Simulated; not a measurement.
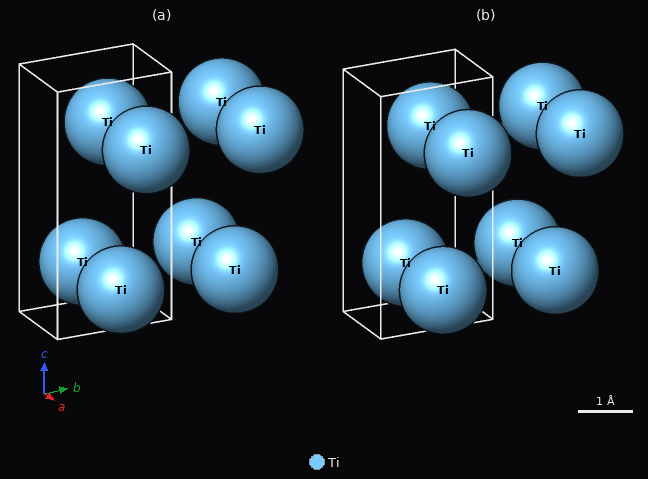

The structure of crystalline Ti (built on the hcp type) before (left) and after (right) a relaxation, at one scale.

A spheres-only model of the cell of the calculation, repeated 2 × 2 × 1 with one cell outlined, seen slightly off an axis.

All numbers below come from DFT PBEsol, scalar-relativistic, plane waves, PAW.

Input file:
```yaml
crystal:
  lattice:
    - [2.95, 0.0, 0.0]
    - [-1.475, 2.5547749412, 0.0]
    - [0.0, 0.0, 4.6846]
  atoms:
    - { symbol: Ti, position: [0.3333333333, 0.6666666667, 0.75] }
    - { symbol: Ti, position: [0.6666666667, 0.3333333333, 0.25] }
basis:
  ecutwfc: 420
  ecutrho_ratio: 4
kpoints:
  mp_grid: { grid: [16, 16, 10] }
hamiltonian:
  xc: pbesol
scf:
  occupations: { method: gaussian, width: 0.05 }
output:
  forces: true
  stress: true
  eigenvalues: true
relax:
  f_tol: 0.01
  max_steps: 60
  cell: { stress_tol: 0.15 }
```

Question: What changed between the two?

Answer: The atoms keep their places relative to the cell (all moves are under 0.005 Å). Cell: a = b 2.950 → 2.900 Å (−1.7 %), c 4.685 → 4.589 Å (−2.0 %). Volume −5.3 %. Among the contacts that change: Ti1–Ti2 2.896 → 2.840 Å, Ti1–Ti1 2.950 → 2.900 Å. The space group stays P6_3/mmc (No. 194). Over 2 accepted moves (4 points after the start) the energy falls by 36.0 meV per cell of the calculation. All forces vanish by symmetry, so only the cell relaxes. The pressure goes from −5.89 to 0.05 GPa. The line search rejected the trial step at point 1 of the run, counted from 0. At 1 point the geometry stayed and the basis and grid were re-selected for the new cell (energy shift of 0.1 meV per cell of the calculation at most each time).

Timing: the PBEsol cell relaxation behind this (2 atoms in its input) took 4 s of wall time on 4 threads (processor not recorded). The program was a development build.
